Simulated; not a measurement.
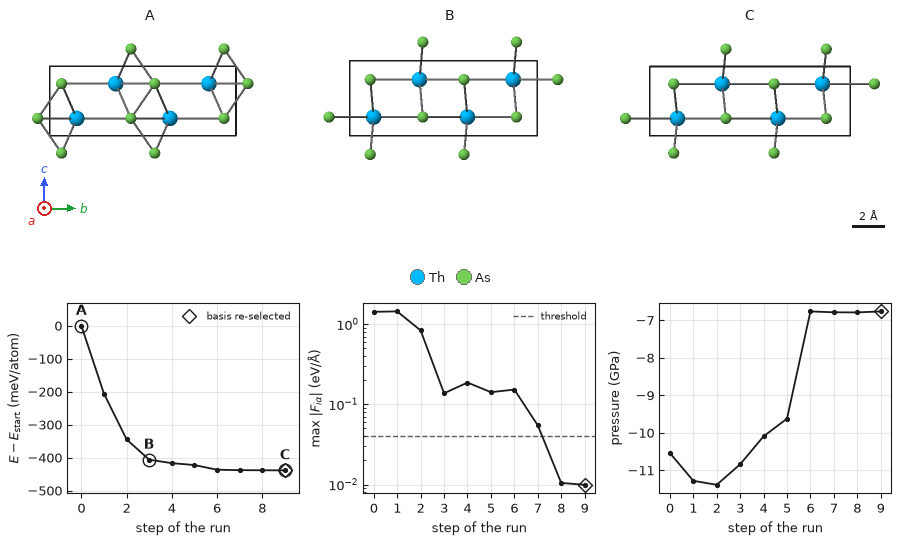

Frames of a relaxation of crystalline ThAs (built on the CrB type) (coarse preliminary run), marked on the history of the run. The picture is a ball-and-stick view of the conventional cell (2 times the calculation's cell), seen along the a axis. Lengths and directions refer to the drawn axes.

These are results of DFT PBEsol, scalar-relativistic, plane waves, PAW, not measurements. Settings: plane-wave cutoff 420 eV; k-point mesh 4 × 4 × 4; occupations gaussian; smearing width 0.05 eV; no spin polarisation; cell relaxed at fixed volume; force threshold 0.04 eV/Å; at most 40 steps.

What happens along the run?

After 8 accepted moves (9 points after the start) the energy has fallen by 438 meV per atom. Largest force component: 1.4 eV/Å at the start, 0.0099 eV/Å at the end. Pressure: −10.54 GPa at the start and −6.76 GPa at the end. At 1 point the geometry stayed and the basis and grid were re-selected for the new cell (energy shift of 0.2 meV per atom at most each time). The largest moves relative to the cell, 0.71 Å, are those of As atoms. Largest moves by element: As 0.71 Å, Th 0.08 Å. The drawn cell changes at constant volume: a 4.444 → 4.138 Å (−6.9 %), b 11.743 → 12.647 Å (+7.7 %), c 4.379 → 4.366 Å (−0.3 %). Near-neighbour distances that change, for instance: As–As 2.656 → 3.738 Å, As–Th 3.313 → 3.870 Å, As–Th 3.414 → 3.053 Å, As–Th 3.262 → 3.017 Å. The space group stays Cmcm (No. 63). The run took 21 s on 4 threads of Arm Neoverse V1, on a shared host, peak memory 0.5 GiB. From step 0 to 3: As atoms move most (0.54 Å), energy −406 meV per atom. From step 3 to 9: Th atoms move most (0.14 Å), energy −32.2 meV per atom.

```json
{"step": "0", "E − E(0), meV/atom": "0.00", "largest force component, eV/Å": "1.4281", "pressure, GPa": "-10.54", "note": ""}
{"step": "1", "E − E(0), meV/atom": "-205.94", "largest force component, eV/Å": "1.4435", "pressure, GPa": "-11.28", "note": ""}
{"step": "2", "E − E(0), meV/atom": "-344.48", "largest force component, eV/Å": "0.8352", "pressure, GPa": "-11.38", "note": ""}
{"step": "3", "E − E(0), meV/atom": "-406.07", "largest force component, eV/Å": "0.1374", "pressure, GPa": "-10.84", "note": ""}
{"step": "4", "E − E(0), meV/atom": "-416.41", "largest force component, eV/Å": "0.1871", "pressure, GPa": "-10.09", "note": ""}
{"step": "5", "E − E(0), meV/atom": "-422.18", "largest force component, eV/Å": "0.1419", "pressure, GPa": "-9.62", "note": ""}
{"step": "6", "E − E(0), meV/atom": "-436.37", "largest force component, eV/Å": "0.1529", "pressure, GPa": "-6.76", "note": ""}
{"step": "7", "E − E(0), meV/atom": "-437.67", "largest force component, eV/Å": "0.0548", "pressure, GPa": "-6.78", "note": ""}
{"step": "8", "E − E(0), meV/atom": "-438.06", "largest force component, eV/Å": "0.0105", "pressure, GPa": "-6.79", "note": ""}
{"step": "9", "E − E(0), meV/atom": "-438.28", "largest force component, eV/Å": "0.0099", "pressure, GPa": "-6.76", "note": "same geometry, new basis"}
```
